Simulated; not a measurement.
# Zn: atomic calculation

System: atomic zinc (Zn) in the configuration [Ar] 3d10 4s2.
Method: scalar-relativistic Kohn-Sham, exchange-only B88, spin-polarised, spherical densities, point nucleus (the in-house radial solver).

Input:
```
Z 30
configuration [Ar] 3d10 4s2
relativity scalar-relativistic
functional b88,
spin polarised
nucleus point
c 137.035999084
```

Energies in input and log are in hartree, lengths in bohr.

Log:
```
1s      1   1.0000        -350.13271874
2s      1   1.0000         -42.54331383
2p      1   3.0000         -36.88124651
3s      1   1.0000          -4.70705001
3p      1   3.0000          -3.02593471
3d      1   5.0000          -0.33744040
4s      1   1.0000          -0.19500036
1s      2   1.0000        -350.13271874
2s      2   1.0000         -42.54331383
2p      2   3.0000         -36.88124651
3s      2   1.0000          -4.70705001
3p      2   3.0000          -3.02593471
3d      2   5.0000          -0.33744040
4s      2   1.0000          -0.19500036
Etot -1794.9628958990668
Ekin 1824.8168384747162
Encl -4327.398928782722
Eh 778.0430366343031
Exc -70.42384222536411
err 2.5280295484675096e-09
it 15
```

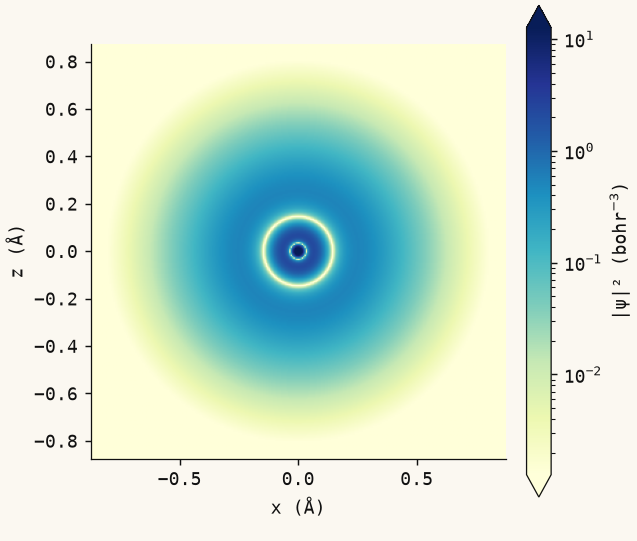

**Figure 1.** One occupied orbital is shown. In the xz plane through the nucleus, the colour gives |ψ|² on a logarithmic scale. (1 bohr = 0.529 Å.) The radial function comes from the spherical calculation and is multiplied by a real spherical harmonic; the overall sign is chosen so that the largest lobe of P(r) is positive; at the scalar-relativistic level it is the large component. It is 3s. It has no angular node and 2 radial nodes, at r = 0.0652 and 0.277 bohr. The outermost maximum of P² lies at 0.588 bohr, ⟨r⟩ = 0.681 bohr, 90 % of the charge lies within 1.02 bohr, and the eigenvalue is −128.1 eV, with 2 electrons in the shell.

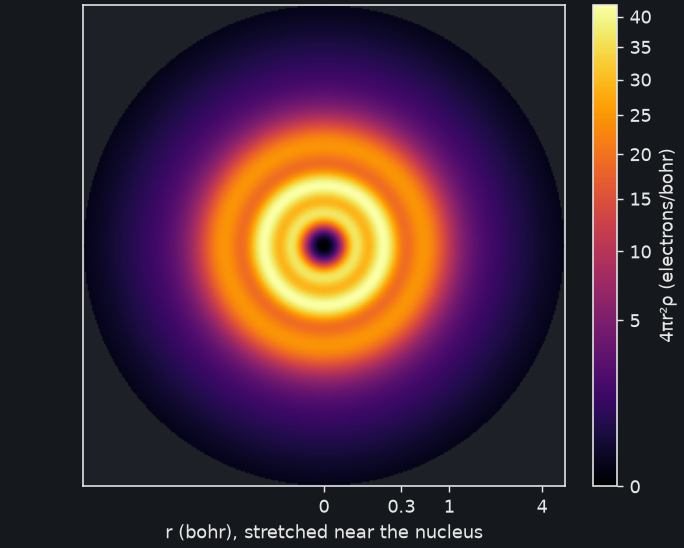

**Figure 2.** The radial density 4πr²ρ as a disc about the nucleus, with the radius drawn as r to the power 0.4. There are 3 maxima, at r = 0.0352, 0.160 and 0.570 bohr, parted by minima at 0.0753 and 0.358 bohr, inside which lie 2.1 and 10.9 electrons. The configuration has 4 principal shells, so not every shell has a maximum of its own.

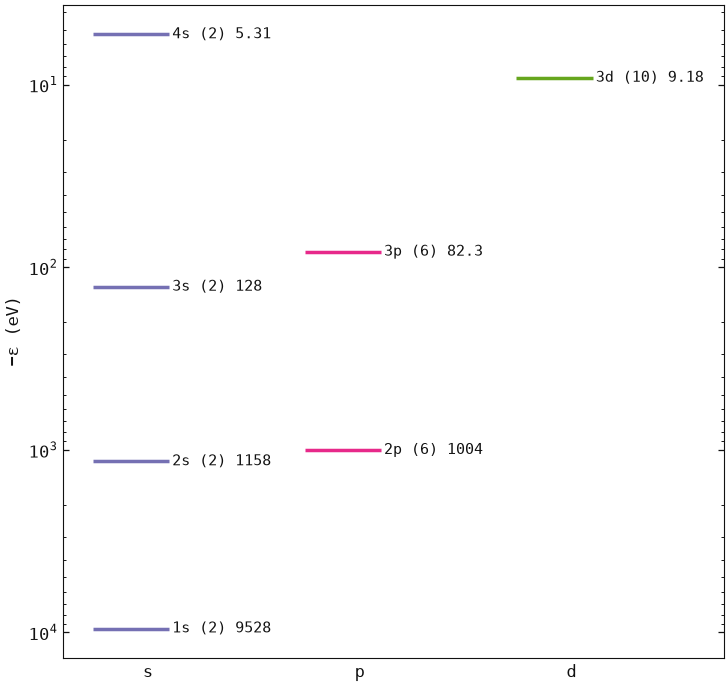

**Figure 3.** All occupied levels, on a logarithmic scale of binding energy, are drawn (occupations in brackets). The highest occupied level is 4s at −5.31 eV. The highest 3 occupied levels, from the top down, are 4s (−5.31 eV), 3d (−9.18 eV), 3p (−82.3 eV).

Summary:

- outcome: converged
- total energy: −1794.9629 hartree
- kinetic energy: 1824.8168 hartree
- electron–nucleus energy: −4327.3989 hartree
- Hartree energy: 778.043037 hartree
- exchange–correlation energy: −70.423842 hartree
- radius at density 0.001 e/bohr³: 4.22 bohr
- SCF iterations: 15
- hardware: 1 CPU thread, shared host

Time and hardware: the run behind this took 0.16 s of wall time on one thread (processor not recorded).
